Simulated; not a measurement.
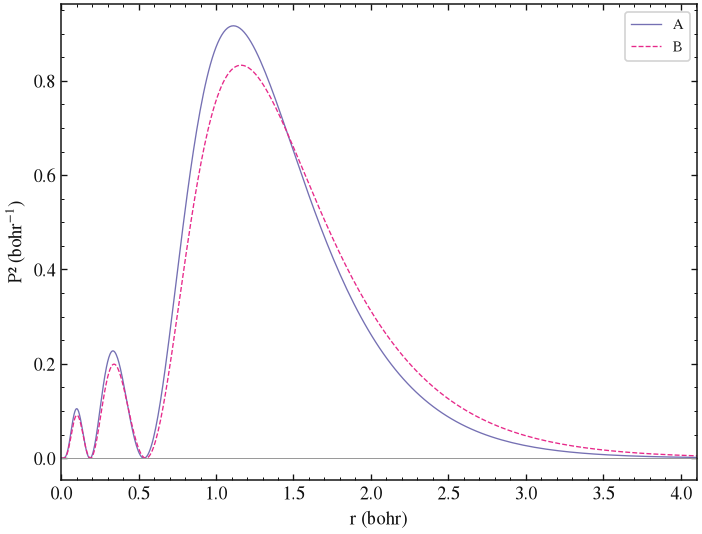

Two nuclei with the same 79 electrons, [Xe] 4f14 5d10 6s1 (high spin), were computed: Hg⁺; Tl²⁺. Computed with the in-house radial solver: scalar-relativistic Kohn-Sham, LDA (Slater exchange, VWN5 correlation), spin-polarised, spherical densities, finite nucleus.

The plot shows P² of the 5d down orbital in both runs (large components where relativistic).

Assign A and B.

A is Tl²⁺ (⟨r⟩ = 1.36 bohr, eigenvalue −33.2 eV); B is Hg⁺ (⟨r⟩ = 1.47 bohr, eigenvalue −18.9 eV). The larger nuclear charge pulls the orbital in.

Cost: of two timed runs behind this, the shorter took 13 s of wall time and the longer 14 s, on one thread (processor not recorded).
